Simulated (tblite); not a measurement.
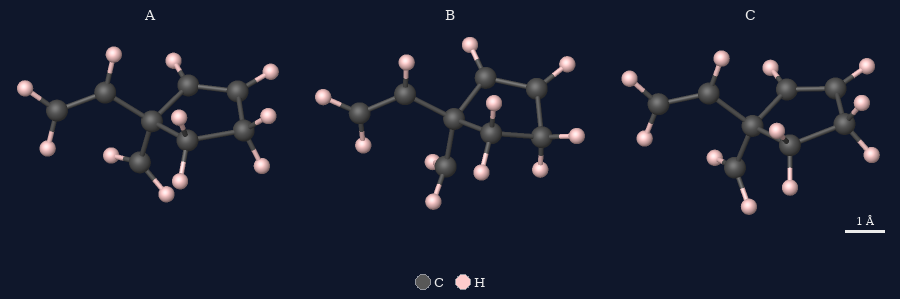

3 geometries from one relaxation of C8H11 (multiplicity 2), in shuffled order. Style: ball-and-stick. Shown face on.

The calculation used GFN2-xTB geometry optimisation, gas phase in tblite. 

Put them in the order of the run, from the start to the converged end.

Answer. B, C, A. They are steps 0, 80, 148, at +15.0 kcal/mol, +0.90 kcal/mol relative to the last. After 148 geometry steps the energy has fallen by 15.0 kcal/mol. The largest move after the best rigid fit is that of an H atom, 1.30 Å. Largest moves by element: H 1.30 Å, C 0.37 Å. Among the contacts that change: C–C 1.501 → 1.550 Å, C–C 1.353 → 1.324 Å, C–H 1.096 → 1.073 Å, C–H 1.110 → 1.088 Å. Bond angles that change, for instance: C–C–C 112.9° → 102.8°, H–C–H 114.7° → 107.4°, C–C–H 129.0° → 121.7°. Among other motions, torsion angles change about C–C by about 25°. The run took 0.99 s on 1 thread of Arm Neoverse V1, with other jobs on the host.
